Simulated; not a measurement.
```yaml
atoms:
  - { symbol: N, position_ang: [-1.9202, 0.0983, 0.1875] }
  - { symbol: C, position_ang: [-0.7918, 0.7094, -0.1258] }
  - { symbol: B, position_ang: [0.4784, 0.7265, 0.6897] }
  - { symbol: Si, position_ang: [1.3518, -0.7750, -0.4115] }
  - { symbol: H, position_ang: [-2.0068, -0.3517, 1.0851] }
  - { symbol: H, position_ang: [-2.6753, -0.0205, -0.4660] }
  - { symbol: H, position_ang: [1.2335, 1.6332, 0.4343] }
  - { symbol: H, position_ang: [-0.8246, 1.1638, -1.1175] }
  - { symbol: H, position_ang: [0.4082, 0.3011, 1.8195] }
  - { symbol: H, position_ang: [2.7339, -0.9765, 0.1056] }
  - { symbol: H, position_ang: [0.6261, -2.0766, -0.2939] }
  - { symbol: H, position_ang: [1.4636, -0.4871, -1.8729] }
```

Geometry: PBE0-D4/def2-TZVP.

Level of theory: RKS PBE0-D4/def2-TZVPP.

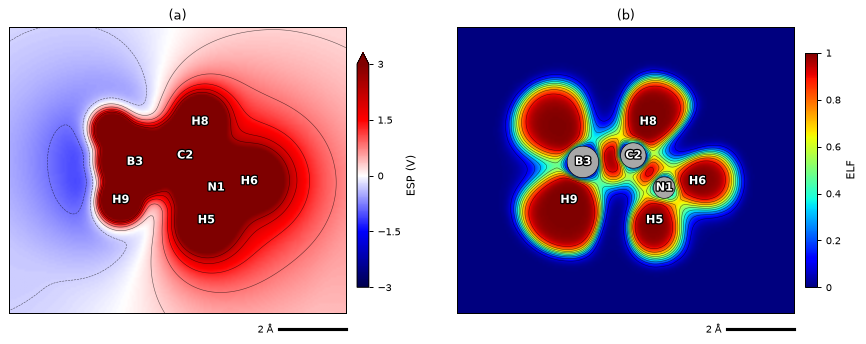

CH8BNSi. (a) molecular electrostatic potential; (b) electron localisation function on the plane of atoms N1, C2 and H8. Grey discs cover the atomic cores in the ELF map.

### Interpret the plot.

- Atoms in the plane: N, C, B and H.
- C–N (1.32 Å): the ELF peaks at about 0.90 between the atoms, as expected for a covalent bond.
- C–B (1.51 Å): the ELF peaks at about 0.95 between the atoms (a covalent bond).
- N–H (1.01 Å): the ELF climbs to about 1 towards the hydrogen, as it does in any bond to H: a covalent bond by its length.
- C–H (1.09 Å): the ELF climbs to about 1 towards the hydrogen; an ordinary covalent bond to hydrogen.
- B–H (1.21 Å): the ELF climbs to about 1 towards the hydrogen (an ordinary covalent bond to hydrogen).
- Outside the dense part of the molecule the potential is most negative (−1.1 V) near H9.

The PBE0-D4/def2-TZVPP single point behind this (12 atoms in its input) took 5.5 s (wall time) on 2 threads of Arm Neoverse V1. The command was `dft run in.yaml --threads 2 --pin off --events-out ev --progress --plain --max-ram 4352MiB`. The host was shared, so the time is rough. The program was a development build.
